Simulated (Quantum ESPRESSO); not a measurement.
# Electron bands of HfS₂

A single layer of HfS₂ with a hexagonal cell, 2.9 Å from its lowest to its highest nuclei, with a = 3.650 Å in the plane. The bands below were taken from a PBE calculation by Quantum ESPRESSO (a plane-wave cutoff of 680 eV). Dots are the computed points. Zero is the top of the valence band.

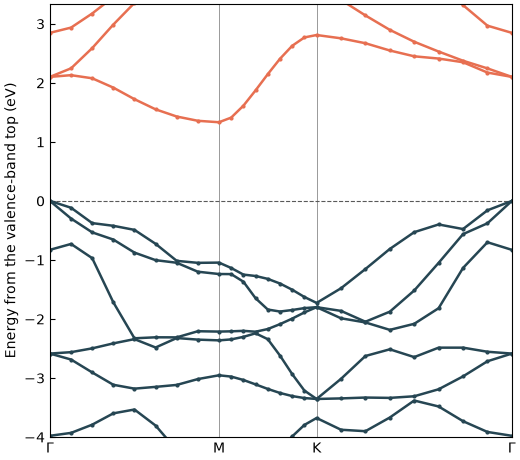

Along this path the valence-band top lies at Γ and the conduction-band bottom at M. That makes an indirect gap of 1.33 eV. Vertical transitions start at 2.10 eV, at Γ. Gaps from PBE tend to fall short of measured ones, often by a third or more. Spin–orbit coupling is left out.

Wall times in the study that this comes from, which may hold more runs than are used here (Quantum ESPRESSO's pw.x, PBE, HfS2, 3 atoms, cutoff 50 Ry), all on 8 MPI ranks of Arm Neoverse V1, shared host:

| run | k-mesh | wall time |
| --- | --- | --- |
| SCF | 9×9×1 | 7.1 s |
| bands at fixed density | – | 4.5 s |

Each time is that of one step. Some steps read the files of earlier runs, which need not all be listed here.

[This study's Quantum ESPRESSO runs used version 7.5.]
